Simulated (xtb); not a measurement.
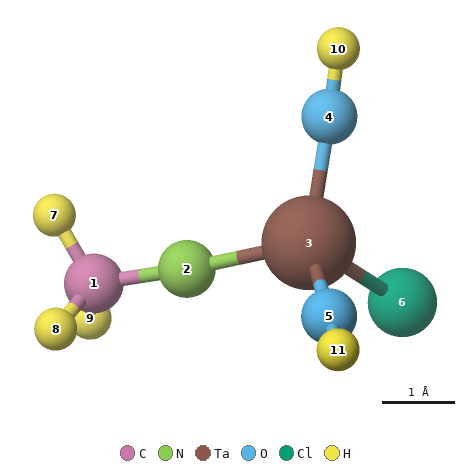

Figure 1. The structure as given in the input (ball-and-stick view, seen at a tilt; atoms are numbered from 1 in the order of the input). Sticks mark near contacts.

Frequency calculation, with input and output: CH₅ClNO₂Ta (charge +1) (part 1 of 2)

The run: frequency calculation of CH₅ClNO₂Ta, charge +1, multiplicity 2. Method and program: GFN2-xTB (xtb 6.7.1).

The geometry was optimised with GFN2-xTB.

Input (coord):
```
$coord
     -0.054159550732      0.136419328937      3.967196539733  c
     -0.255982300842      0.210855640986      1.382731502650  n
     -0.220871189446      0.096829566626     -2.160750645420  ta
      2.417091994225      1.875515384169     -3.308891546958  o
     -0.973700282975     -3.039700060506     -3.179861047169  o
     -3.583298677515      2.391486205236     -3.114608804086  cl
      1.790685578434      0.876209312205      4.598383962619  h
     -0.199762948634     -1.820618840248      4.674237569262  h
     -1.551351764750      1.264170085591      4.872129689033  h
      3.932255503689      2.656199040774     -3.942308846672  h
     -1.177337170164     -4.754891080261     -3.749292220303  h
$end
```

Run as:
```bash
xtb coord --hess --chrg 1 -u 1 -v | tee out.txt
```

What the program printed:
```
* xtb version 6.7.1
$$$$$$$$$$$$$$$$$$$$$$$$$$$$$$$$$$$$$$$$$$$$$$$$$$$$$$$$$$$$$$$$$$$$$$$$
 CONSTRAINTS & SCANS: DEBUG SECTION
$$$$$$$$$$$$$$$$$$$$$$$$$$$$$$$$$$$$$$$$$$$$$$$$$$$$$$$$$$$$$$$$$$$$$$$$
   ID    Z sym.   atoms
    1    6 c      1
    2    7 n      2
    3   73 ta     3
    4    8 o      4, 5
    5   17 cl     6
    6    1 h      7-11
$$$$$$$$$$$$$$$$$$$$$$$$$$$$$$$$$$$$$$$$$$$$$$$$$$$$$$$$$$$$$$$$$$$$$$$$

           -------------------------------------------------
          |                Calculation Setup                |
           -------------------------------------------------

          program call               : xtb coord --hess --chrg 1 -u 1 -v
          coordinate file            : coord
          xtbhome directory          : .
          path for xtb               : [file]
          xcontrol input file        : coord
          omp threads                :                     1

           -------------------------------------------------
          |                 G F N 2 - x T B                 |
           -------------------------------------------------

      * Hamiltonian:
        H0-scaling (s, p, d)           1.850000    2.230000    2.230000
        zeta-weighting                 0.500000
      * Dispersion:
        s8                             2.700000
        a1                             0.520000
        a2                             5.000000
        s9                             5.000000
      * Repulsion:
        kExp                           1.500000    1.000000
        rExp                           1.000000
      * Coulomb:
        alpha                          2.000000
        third order                    shell-resolved
        anisotropic                    true
        a3                             3.000000
        a5                             4.000000
        cn-shift                       1.200000
        cn-exp                         4.000000
        max-rad                        5.000000

          ...................................................
          :                      SETUP                      :
          :.................................................:
          :  # basis functions                  41          :
          :  # atomic orbitals                  39          :
          :  # shells                           19          :
          :  # electrons                        37          :
          :  max. iterations                   250          :
          :  Hamiltonian                  GFN2-xTB          :
          :  restarted?                      false          :
          :  GBSA solvation                  false          :
          :  PC potential                    false          :
          :  electronic temp.          300.0000000     K    :
          :  accuracy                    1.0000000          :
          :  -> integral cutoff          0.2500000E+02      :
          :  -> integral neglect         0.1000000E-07      :
          :  -> SCF convergence          0.1000000E-05 Eh   :
          :  -> wf. convergence          0.1000000E-03 e    :
          :  Broyden damping             0.4000000          :
          :  net charge                          1          :
          :  unpaired electrons                  1          :
          ...................................................

 iter      E             dE          RMSdq      gap      omega  full diag
   1    -21.2008084 -0.212008E+02  0.146E+01    2.18       0.0  T
   2    -21.2876890 -0.868806E-01  0.113E+01    5.58       1.0  T
   3    -21.9745046 -0.686816E+00  0.510E+00    3.46       1.0  T
   4    -21.9901551 -0.156505E-01  0.359E+00    3.43       1.0  T
   5    -21.9983020 -0.814692E-02  0.184E+00    3.67       1.0  T
   6    -21.9970282  0.127380E-02  0.105E+00    3.60       1.0  T
   7    -21.9999564 -0.292824E-02  0.370E-01    3.69       1.0  T
   8    -22.0001960 -0.239620E-03  0.248E-01    3.66       1.0  T
   9    -22.0001151  0.809836E-04  0.222E-01    3.67       1.0  T
  10    -22.0002230 -0.107921E-03  0.933E-02    3.67       1.0  T
  11    -22.0002463 -0.232965E-04  0.570E-02    3.68       1.0  T
  12    -22.0002385  0.775964E-05  0.663E-02    3.68       1.0  T
  13    -22.0002516 -0.130548E-04  0.461E-02    3.67       1.0  T
  14    -22.0002500  0.155496E-05  0.387E-02    3.67       1.0  T
  15    -22.0002552 -0.520273E-05  0.896E-03    3.68       3.4  T
  16    -22.0002555 -0.267903E-06  0.470E-03    3.68       6.4  T
  17    -22.0002555 -0.266865E-07  0.251E-03    3.68      12.0  T
  18    -22.0002555  0.769855E-08  0.253E-03    3.68      11.9  T
  19    -22.0002555 -0.167467E-07  0.772E-04    3.68      39.0  T
  20    -22.0002555 -0.429868E-09  0.463E-04    3.68      65.2  T

   *** convergence criteria satisfied after 20 iterations ***

         #    Occupation            Energy/Eh            Energy/eV
      -------------------------------------------------------------
         1        2.0000           -1.2361875             -33.6384
       ...           ...                  ...                  ...
        13        2.0000           -0.6522591             -17.7489
        14        2.0000           -0.6487871             -17.6544
        15        2.0000           -0.6152171             -16.7409
        16        2.0000           -0.6031000             -16.4112
        17        2.0000           -0.5986157             -16.2892
        18        1.6036           -0.5601027             -15.2412
        19        1.3964           -0.5593035             -15.2194 (HOMO)
        20                         -0.4241863             -11.5427 (LUMO)
        21                         -0.4078527             -11.0982
        22                         -0.3892024             -10.5907
        23                         -0.3505049              -9.5377
        24                         -0.3337407              -9.0815
       ...                                ...                  ...
        39                          0.7433249              20.2269
      -------------------------------------------------------------
                  HL-Gap            0.1351172 Eh            3.6767 eV
             Fermi-level           -0.5257240 Eh          -14.3057 eV

 SCC (total)                   0 d,  0 h,  0 min,  0.016 sec
 SCC setup                      ...        0 min,  0.000 sec (  0.737%)
 Dispersion                     ...        0 min,  0.000 sec (  0.397%)
 classical contributions        ...        0 min,  0.000 sec (  0.094%)
 integral evaluation            ...        0 min,  0.002 sec ( 10.078%)
 iterations                     ...        0 min,  0.011 sec ( 67.356%)
 molecular gradient             ...        0 min,  0.003 sec ( 19.949%)
 printout                       ...        0 min,  0.000 sec (  1.274%)

         :::::::::::::::::::::::::::::::::::::::::::::::::::::
         ::                     SUMMARY                     ::
         :::::::::::::::::::::::::::::::::::::::::::::::::::::
         :: total energy             -21.860910677938 Eh    ::
         :: gradient norm              0.000221763768 Eh/a0 ::
         :: HOMO-LUMO gap              3.676725511735 eV    ::
         ::.................................................::
         :: HOMO orbital eigv.       -15.219422323930 eV    ::
         :: LUMO orbital eigv.       -11.542696812195 eV    ::
         ::.................................................::
         :: SCC energy               -22.000230755526 Eh    ::
         :: -> isotropic ES            0.148123838567 Eh    ::
         :: -> anisotropic ES         -0.006178150779 Eh    ::
         :: -> anisotropic XC          0.002556084249 Eh    ::
         :: -> dispersion             -0.006358607551 Eh    ::
         :: repulsion energy           0.139320077588 Eh    ::
         :: add. restraining           0.000000000000 Eh    ::
         :: total charge               1.000000000000 e     ::
         ::.................................................::
         :: atomisation energy         2.336245412874 Eh    ::
         :::::::::::::::::::::::::::::::::::::::::::::::::::::

           -------------------------------------------------
          |                Numerical Hessian                |
           -------------------------------------------------
step length          :   0.00500
SCC accuracy         :   0.30000
Hessian scale factor :   1.00000
frozen atoms in %    :   0.00000    0
RMS gradient         :   0.00022
estimated CPU  time      0.01 min

writing file <hessian>, containing the non-mass-weighted Hessian matrix in atomic units (Eₕ/Bohr²).

 projected vibrational frequencies (cm⁻¹)
eigval :       -0.00    -0.00     0.00     0.00     0.00     0.00
eigval :      -22.17    80.22    92.35   112.98   123.22   138.09
eigval :      171.13   197.91   349.99   461.56   464.53   476.44
eigval :      493.78   512.51   578.50   611.05   927.52   951.84
eigval :     1251.24  1259.04  1328.53  1330.30  2807.08  2827.23
eigval :     2858.09  3568.35  3576.08
           -------------------------------------------------
          |                Property Printout                |
           -------------------------------------------------

    * Orbital Energies and Occupations
```

Run time: the xtb run behind this (11 atoms in its input) took 0.68 s (wall time) on one thread of Arm Neoverse N1. The host was shared with other jobs, which can slow a run.
